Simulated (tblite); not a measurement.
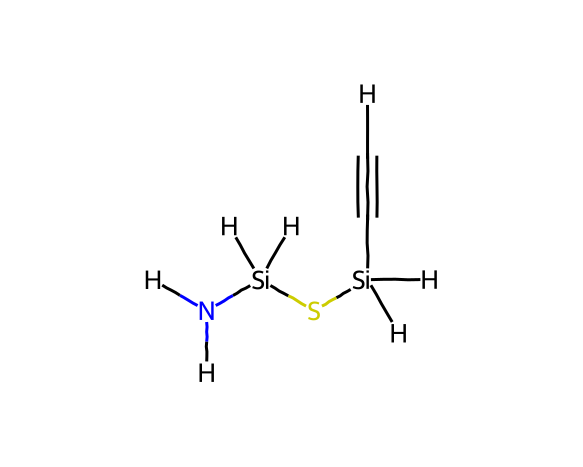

(Drawn from a calculation with tblite.)

2D structure.

Question: Give its SMILES.

Answer: C#C[SiH2]S[SiH2]N

Question: What is the molecular formula?

Answer: C2H7NSSi2.

Question: An optimisation with GFN2-xTB gave a structure of which point group?

Answer: C1. Other conformers may differ.

The GFN2-xTB harmonic vibrations run behind this (13 atoms in its input) took 0.47 s of wall time on one thread of Arm Neoverse V1, with a peak memory of 0.18 GiB. The host was shared with other jobs.
